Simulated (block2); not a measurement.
**triplet CuSH, step by step**

We compute the vertical excitations (triplet CuSH, DMRG-CASCI(10 orbitals)/def2-SVP), then a single-point energy (doublet CuSH+, DMRG-CASCI(10 orbitals)/def2-SVP) of CuHS. 

Program for the calculation: block2 0.5.4.

1 further run of the same task is left out (it didn't finish).

**1. The system as given**

The species is CuSH (3 atoms), meant as a triplet with charge 0. As SMILES of the parent species, `[SH][Cu]`. The shape is that of a PBE0-D4/def2-TZVP optimisation. That shape belongs to the parent species and isn't relaxed for this state.

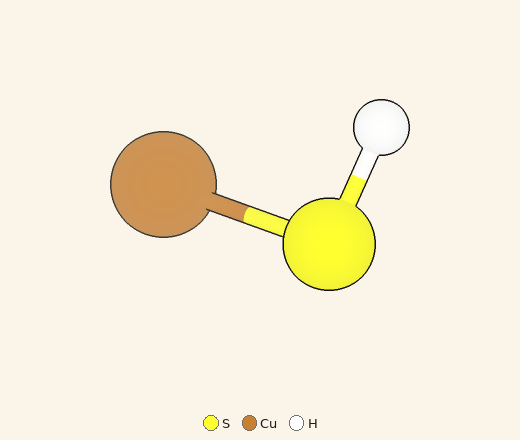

The structure, seen from a chosen angle (sulfur yellow, copper orange, hydrogen white).

**2. The vertical excitations at DMRG-CASCI(10 orbitals)/def2-SVP (2 roots, start occupation bias 0.1) (run 4)**

Input file dmrg.py:

```python
import numpy as np
from pyscf import gto, mcscf, mp, scf
from pyblock2._pyscf.ao2mo import integrals as itg
from pyblock2.driver.core import DMRGDriver, SymmetryTypes

geom = """
S     -0.511900     0.570500    -0.230300
Cu     1.309500     0.076500     0.729600
H     -0.808400    -0.711800    -0.512600
"""
mol = gto.M(
    atom=geom,
    basis="def2-svp",
    spin=2,
    verbose=4,
    max_memory=2000,
)
print("nao                      = %d" % (mol.nao))
mf = scf.ROHF(mol)
mf.conv_tol = 1e-10
mf.max_cycle = 200
mf.kernel()
if not mf.converged:
    mf = mf.newton().run(mf.mo_coeff, mf.mo_occ)
print(f"E(SCF)                   = {mf.e_tot:.10f}")
# natural orbitals of MP2 give a compact matrix product state
occ_no, mo = mcscf.addons.make_natural_orbitals(mp.MP2(mf.to_uhf(), frozen=10).run())
mf.mo_coeff = mo
ncas, n_elec, spin, ecore, h1e, g2e, orb_sym = itg.get_rhf_integrals(mf, ncore=18, ncas=10, pg_symm=False, g2e_symm=1)
dmrg = DMRGDriver(scratch="./tmp", symm_type=SymmetryTypes.SU2, stack_mem=1500 << 20, n_threads=1)
# order the orbitals along the chain
idx = dmrg.orbital_reordering(h1e, g2e, method="fiedler")
print("orbital order:", idx.tolist())
h1e = h1e[np.ix_(idx, idx)]
g2e = g2e[np.ix_(idx, idx, idx, idx)]
orb_sym = np.array(orb_sym)[idx]
dmrg.initialize_system(n_sites=ncas, n_elec=n_elec, spin=spin, orb_sym=orb_sym)
mpo = dmrg.get_qc_mpo(h1e=h1e, g2e=g2e, ecore=ecore, iprint=0)
occs = np.array([1.9] * 4 + [1.0] * 2 + [0.1] * 4)[idx]
psi = dmrg.get_random_mps(tag="GS", bond_dim=25, nroots=2, occs=occs)
bond_dims = [25] * 2 + [50] * 3 + [100] * 3
noises = [0.0001] * 2 + [0.0001] * 3 + [1e-05] * 3 + [0]
thrds = [1e-08] * 8
e = dmrg.dmrg(mpo, psi, n_sweeps=14, tol=1e-07, bond_dims=bond_dims, noises=noises, thrds=thrds, iprint=1)
ms, dws, es = dmrg.get_dmrg_results()
print("max discarded weight     = %.3e" % (dws[-1]))
print("state energies           =", np.round(e, 9).tolist())
print("excitation energies / eV =", np.round((np.array(e[1:]) - e[0]) * 27.211386, 4).tolist())
psi = dmrg.split_mps(psi, 0, "GS0")
print(f"E(final)                 = {e[0]:.10f}")
dm1 = dmrg.get_1pdm(psi)
print("natural occupations      =", np.round(np.linalg.eigvalsh(dm1)[::-1], 5).tolist())
c_act = mf.mo_coeff[:, 18:28][:, idx]
dm_ao = c_act @ dm1 @ c_act.T + 2 * mf.mo_coeff[:, :18] @ mf.mo_coeff[:, :18].T
print("dipole / D               =", np.round(scf.hf.dip_moment(mol, dm_ao, verbose=0), 4).tolist())
# FCI check
ci = mcscf.CASCI(mf, 10, (6, 4))
ci.fix_spin_(ss=2)
ci.fcisolver.conv_tol = 1e-10
ci.fcisolver.max_cycle = 200
ci.kernel()
print(f"exact diagonalisation    = {ci.e_tot:.10f}")
```

Run with:

```sh
$ python dmrg.py
```

Standard output:

```text
[INPUT] verbose = 4
[INPUT] num. atoms = 3
[INPUT] num. electrons = 46
[INPUT] charge = 0
[INPUT] spin (= nelec alpha-beta = 2S) = 2
[INPUT] symmetry False subgroup None
[INPUT] Mole.unit = angstrom
[INPUT] Symbol           X                Y                Z      unit          X                Y                Z       unit  Magmom
[INPUT]  1 S     -0.511900000000   0.570500000000  -0.230300000000 AA   -0.967350803165   1.078088754064  -0.435203926487 Bohr   0.0
[INPUT]  2 Cu     1.309500000000   0.076500000000   0.729600000000 AA    2.474596360118   0.144564048529   1.378744180483 Bohr   0.0
[INPUT]  3 H     -0.808400000000  -0.711800000000  -0.512600000000 AA   -1.527654599098  -1.345107055465  -0.968673611452 Bohr   0.0

[... 54 lines left out ...]
converged SCF energy = -2036.61673725157
[... 42 lines left out ...]
max discarded weight     = 8.060e-07
state energies           = [-2036.660597425, -2036.631169823]
excitation energies / eV = [0.8008]
E(final)                 = -2036.6605974251
natural occupations      = [1.99646, 1.99502, 1.98396, 1.97684, 1.01016, 1.00556, 0.01439, 0.01335, 0.00377, 0.0005]
dipole / D               = [-2.3304, -0.527, -1.3353]

******** <class 'pyscf.mcscf.casci.CASCI'> ********
CAS (6e+4e, 10o), ncore = 18, nvir = 26
natorb = False
canonicalization = True
sorting_mo_energy = False
max_memory 2000 MB (current use 295 MB)
******** <class 'pyscf.fci.addons.SpinPenaltyFCISolver'> ********
max. cycles = 200
conv_tol = 1e-10
davidson only = True
linear dependence = 1e-12
level shift = 0.001
max iter space = 12
max_memory 2000 MB
nroots = 1
pspace_size = 400
spin = None
Density matrix diagonal elements [1.98358786e+00 1.99330912e+00 1.95840587e+00 1.99608196e+00
 1.02854547e+00 1.00767254e+00 8.98657930e-03 9.22124142e-03
 1.33949887e-02 7.94369105e-04]
CASCI converged
CASCI E = -2036.66059918078  E(CI) = -22.3163571863051  S^2 = 2.0000000
exact diagonalisation    = -2036.6605991808
```

Run time: 4.5 s. Hardware: 1 thread of AMD EPYC 9R45 (Zen 5), shared host; peak memory 0.3 GiB.

**3. The doublet cation: the energy at DMRG-CASCI(10 orbitals)/def2-SVP (start occupation bias 0.2) (run 6)**

Input file mol.xyz:

```xyz
3
CuHS
S     -0.511900     0.570500    -0.230300
Cu     1.309500     0.076500     0.729600
H     -0.808400    -0.711800    -0.512600
```

Input file dmrg.py:

```python
import numpy as np
from pyscf import gto, mcscf, mp, scf
from pyblock2._pyscf.ao2mo import integrals as itg
from pyblock2.driver.core import DMRGDriver, SymmetryTypes

geom = "mol.xyz"
mol = gto.M(
    atom=geom,
    basis="def2-svp",
    charge=1,
    spin=1,
    verbose=3,
    max_memory=2000,
)
print("basis functions          = %d" % (mol.nao))
mf = scf.ROHF(mol)
mf.conv_tol = 1e-10
mf.max_cycle = 200
mf.kernel()
if not mf.converged:
    mf = mf.newton().run(mf.mo_coeff, mf.mo_occ)
print(f"E(SCF)                   = {mf.e_tot:.10f}")
occ_no, mo = mcscf.addons.make_natural_orbitals(mp.MP2(mf.to_uhf(), frozen=10).run())
mf.mo_coeff = mo
ncas, n_elec, spin, ecore, h1e, g2e, orb_sym = itg.get_rhf_integrals(mf, ncore=18, ncas=10, pg_symm=False, g2e_symm=1)
drv = DMRGDriver(scratch="./tmp", symm_type=SymmetryTypes.SU2, stack_mem=1500 << 20, n_threads=1)
idx = drv.orbital_reordering(h1e, g2e, method="gaopt")
print("orbital order:", idx.tolist())
h1e = h1e[np.ix_(idx, idx)]
g2e = g2e[np.ix_(idx, idx, idx, idx)]
orb_sym = np.array(orb_sym)[idx]
drv.initialize_system(n_sites=ncas, n_elec=n_elec, spin=spin, orb_sym=orb_sym)
mpo = drv.get_qc_mpo(h1e=h1e, g2e=g2e, ecore=ecore, iprint=1)
occs = np.array([1.8] * 4 + [1.0] * 1 + [0.2] * 5)[idx]
mps = drv.get_random_mps(tag="GS", bond_dim=75, nroots=1, occs=occs)
bond_dims = [75] * 3 + [100] * 2
noises = [0.0001] * 3 + [1e-05] * 2 + [0]
thrds = [1e-08] * 5
e = drv.dmrg(mpo, mps, n_sweeps=11, tol=0.0001, bond_dims=bond_dims, noises=noises, thrds=thrds, iprint=1)
ms, dws, es = drv.get_dmrg_results()
print("max discarded weight     = %.3e" % (dws[-1]))
print("final energy             = %.10f" % (e))
dm1 = drv.get_1pdm(mps)
print("NOONs                    =", np.round(np.linalg.eigvalsh(dm1)[::-1], 5).tolist())
c_act = mf.mo_coeff[:, 18:28][:, idx]
dm_ao = c_act @ dm1 @ c_act.T + 2 * mf.mo_coeff[:, :18] @ mf.mo_coeff[:, :18].T
print("dipole moment (debye)    =", np.round(scf.hf.dip_moment(mol, dm_ao, verbose=0), 4).tolist())
print(f"largest bipartite entropy = {max(drv.get_bipartite_entanglement(mps)):.4f}")
csf, coef = drv.get_csf_coefficients(mps, cutoff=0.1, iprint=1)
print(f"leading coefficient squared = {np.max(np.abs(coef)) ** 2:.4f}")
ci = mcscf.CASCI(mf, 10, (5, 4))
ci.fix_spin_(ss=0.75)
ci.fcisolver.conv_tol = 1e-10
ci.fcisolver.max_cycle = 200
ci.kernel()
print("E(FCI)                   = %.10f" % (ci.e_tot))
```

Run with:

```sh
$ python dmrg.py
```

Standard output:

```text
basis functions          = 54
converged SCF energy = -2036.44211846684
E(SCF)                   = -2036.4421184668
E(UMP2) = -2036.92375369803  E_corr = -0.481635231190056
E(SCS-UMP2) = -2036.88019316445  E_corr = -0.438074697612116
orbital order: [9, 1, 5, 8, 0, 7, 6, 2, 3, 4]
integral symmetrize error =  0.0
integral cutoff error =  0.0
mpo terms =       6131

Build MPO | Nsites =    10 | Nterms =       6131 | Algorithm = FastBIP | Cutoff = 1.00e-20
 Site =     0 /    10 .. Mmpo =    14 DW = 0.00e+00 NNZ =       14 SPT = 0.0000 Tmvc = 0.000 T = 0.001
 Site =     1 /    10 .. Mmpo =    42 DW = 0.00e+00 NNZ =      178 SPT = 0.6973 Tmvc = 0.000 T = 0.001
 Site =     2 /    10 .. Mmpo =    64 DW = 0.00e+00 NNZ =      349 SPT = 0.8702 Tmvc = 0.000 T = 0.001
 Site =     3 /    10 .. Mmpo =    94 DW = 0.00e+00 NNZ =      575 SPT = 0.9044 Tmvc = 0.000 T = 0.001
 Site =     4 /    10 .. Mmpo =   132 DW = 0.00e+00 NNZ =      803 SPT = 0.9353 Tmvc = 0.000 T = 0.001
 Site =     5 /    10 .. Mmpo =    94 DW = 0.00e+00 NNZ =     2809 SPT = 0.7736 Tmvc = 0.000 T = 0.002
 Site =     6 /    10 .. Mmpo =    64 DW = 0.00e+00 NNZ =      572 SPT = 0.9049 Tmvc = 0.000 T = 0.001
 Site =     7 /    10 .. Mmpo =    42 DW = 0.00e+00 NNZ =      348 SPT = 0.8705 Tmvc = 0.000 T = 0.000
 Site =     8 /    10 .. Mmpo =    14 DW = 0.00e+00 NNZ =      179 SPT = 0.6956 Tmvc = 0.000 T = 0.000
 Site =     9 /    10 .. Mmpo =     1 DW = 0.00e+00 NNZ =       14 SPT = 0.0000 Tmvc = 0.000 T = 0.000
Ttotal =      0.009 Tmvc-total = 0.002 MPO bond dimension =   132 MaxDW = 0.00e+00
NNZ =         5841 SIZE =        43428 SPT = 0.8655

Rank =     0 Ttotal =      0.010 MPO method = FastBipartite bond dimension =     132 NNZ =         5841 SIZE =        43428 SPT = 0.8655

Sweep =    0 | Direction =  forward | Bond dimension =   75 | Noise =  1.00e-04 | Dav threshold =  1.00e-08
Time elapsed =      0.228 | E =   -2036.4804864403 | DW = 3.26193e-07

Sweep =    1 | Direction = backward | Bond dimension =   75 | Noise =  1.00e-04 | Dav threshold =  1.00e-08
Time elapsed =      0.438 | E =   -2036.4809026526 | DE = -4.16e-04 | DW = 1.84096e-06

Sweep =    2 | Direction =  forward | Bond dimension =   75 | Noise =  1.00e-04 | Dav threshold =  1.00e-08
Time elapsed =      0.648 | E =   -2036.4809164608 | DE = -1.38e-05 | DW = 2.71571e-06

Sweep =    3 | Direction = backward | Bond dimension =  100 | Noise =  1.00e-05 | Dav threshold =  1.00e-08
Time elapsed =      0.903 | E =   -2036.4809172734 | DE = -8.13e-07 | DW = 4.34950e-07

Sweep =    4 | Direction =  forward | Bond dimension =  100 | Noise =  1.00e-05 | Dav threshold =  1.00e-08
Time elapsed =      1.204 | E =   -2036.4809176100 | DE = -3.37e-07 | DW = 5.37677e-07

Sweep =    5 | Direction = backward | Bond dimension =  100 | Noise =  0.00e+00 | Dav threshold =  1.00e-05
Time elapsed =      1.451 | E =   -2036.4809175448 | DE = 6.52e-08 | DW = 3.87077e-07

max discarded weight     = 3.871e-07
final energy             = -2036.4809175448
NOONs                    = [1.99825, 1.99745, 1.98645, 1.98631, 1.00214, 0.01408, 0.01166, 0.003, 0.00053, 0.00014]
dipole moment (debye)    = [4.3165, -0.4491, 2.3395]
largest bipartite entropy = 0.1088
DTRIE T =      0.000
Number of CSF =          1 (cutoff =       0.1)
Sum of weights of included CSF =    0.981390270951078

CSF          0 020020022-  =   -0.990651437666689
leading coefficient squared = 0.9814
CASCI E = -2036.48091792715  E(CI) = -21.8211035906620  S^2 = 0.7500000
E(FCI)                   = -2036.4809179271
```

It took 4.8 s on 1 thread of AMD EPYC 9R45 (Zen 5), shared host; peak memory 0.3 GiB.

**4. Summary of results**

| quantity | value |
| --- | --- |
| run 4, DMRG-CASCI(10 orbitals)/def2-SVP: energy of the lowest of 2 roots | -2036.66060 Eh |
| run 4, DMRG-CASCI(10 orbitals)/def2-SVP: dipole moment (lowest root) | 2.74 D |
| run 4, DMRG-CASCI(10 orbitals)/def2-SVP: lowest excitation energy within this active space | 0.80 eV |
| doublet cation: total energy | -2036.48092 Eh |
